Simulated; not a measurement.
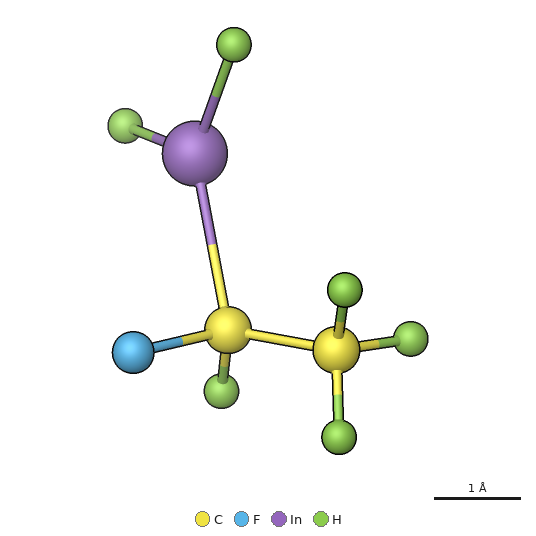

The structure as it stands in the input.

The calculation was set up as follows.

```yaml
crystal:
  periodic: [false, false, false]
  atoms:
    - {symbol: C, position_ang: [-0.140796, 1.253638, -0.575250]}
    - {symbol: C, position_ang: [0.633823, 0.180049, 0.137184]}
    - {symbol: F, position_ang: [0.870156, 0.597098, 1.467831]}
    - {symbol: In, position_ang: [-0.385225, -1.745452, 0.423841]}
    - {symbol: H, position_ang: [0.391282, 2.210492, -0.541480]}
    - {symbol: H, position_ang: [-1.131872, 1.397581, -0.139098]}
    - {symbol: H, position_ang: [-0.271887, 0.979252, -1.626576]}
    - {symbol: H, position_ang: [1.621216, 0.055097, -0.315772]}
    - {symbol: H, position_ang: [-2.079861, -1.696210, 0.762680]}
    - {symbol: H, position_ang: [0.493143, -3.231536, 0.406640]}
basis:
  gaussian: {orbitals: def2-SVP}
hamiltonian: {xc: {name: revPBE}}
md: {timestep: 1 fs, n_steps: 50, ensemble: nve, temperature: 300, initial_velocities: maxwell_boltzmann, seed: 503}
```

Command:

```sh
dft run in.yaml --threads 2 --pin off --events-out ev --progress --plain --max-ram 4352MiB
```

Result (its end):

```
mean field -10057.05850055 eV, -369.5900829761 hartree, gradient 2.5e-5 eV, S^2 0.000000; 1 other end points of the search recorded, 0 dependent functions left out
the calculation of the forces begins
reference -10057.05856015 eV, -369.5900851666 hartree; 24, 24 occupied and 74, 74 virtual orbitals, 1128 factors
md step    50: t =    50.00 fs  T =   177.6 K  F+E_penalty+E_count = -10057.05850055 eV  E_kin = 0.183654 eV  conserved = -10056.87484636 eV  (29 SCF iters)
Total energy: -10057.05856015 eV, -369.5900851666 hartree
Atom 0 at    -0.158785     1.200072    -0.613058 Å, force     0.359620     0.173563    -1.285493 eV/Å
Atom 1 at     0.708949     0.223404     0.185280 Å, force     0.186426    -0.414374     0.283591 eV/Å
Atom 2 at     0.891107     0.707283     1.520961 Å, force    -0.020607    -0.248198    -0.637073 eV/Å
Atom 3 at    -0.392556    -1.761185     0.415209 Å, force    -0.232195     0.033728     0.298975 eV/Å
Atom 4 at     0.176415     2.279190    -0.500242 Å, force    -0.028483    -0.656098    -0.068633 eV/Å
Atom 5 at    -1.247405     1.184667    -0.336947 Å, force     0.417455    -0.094029    -0.013572 eV/Å
Atom 6 at    -0.070359     0.925033    -1.740796 Å, force    -0.190900     0.392821     1.336140 eV/Å
Atom 7 at     1.733900    -0.015806    -0.249921 Å, force    -0.694403     0.670582     0.217936 eV/Å
Atom 8 at    -1.786612    -1.450483     1.528925 Å, force     0.275928    -0.226722    -0.282126 eV/Å
Atom 9 at    -0.024538    -3.370831    -0.295293 Å, force    -0.072843     0.368728     0.150257 eV/Å
Dipole moment:     0.043451    -0.037433    -0.376220 e Å
```

Self-consistency was reached.

Run time: the calculation behind this (10 atoms in its input) needed 88 s of wall time on 2 threads of Arm Neoverse V1. The host was shared, so the time is rough. The program was a development build.
